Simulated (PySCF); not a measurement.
```xyz
15
charge 0, multiplicity 1
F     1.0767    2.5237   -0.2654
Si    0.7153    1.2175    0.6249
C     1.3467   -0.3642   -0.2160
C     0.1244   -1.2896   -0.2502
C    -1.1096   -0.4352   -0.5372
C    -1.1163    0.7462    0.4427
H     1.2109    1.5499    1.9500
H     2.1844   -0.8479    0.2819
H     1.6687   -0.1435   -1.2352
H     0.0072   -1.7699    0.7239
H     0.2397   -2.0748   -0.9996
H    -1.0449   -0.0553   -1.5590
H    -2.0239   -1.0259   -0.4557
H    -1.7501    1.5516    0.0758
H    -1.5335    0.4253    1.3972
```

What structure does this define?

Formula C4H9FSi. Its SMILES string is `F[SiH]1CCCC1`. Independent rings (smallest set): 1 of 5 members. Among its groups: Si–H bond. Coordination, clear cases only: 4 C tetrahedral.

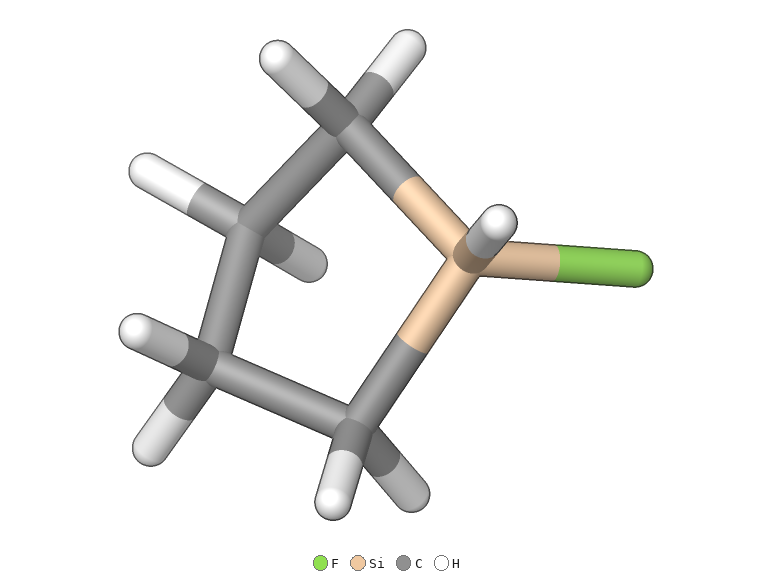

(Drawn from a calculation with PySCF.)

Timing: the TDDFT wB97X-D/def2-SVPD run behind this (15 atoms in its input) needed 32 s of wall time on one thread of Arm Neoverse V1, with a peak memory of 0.84 GiB. The host was shared with other jobs.
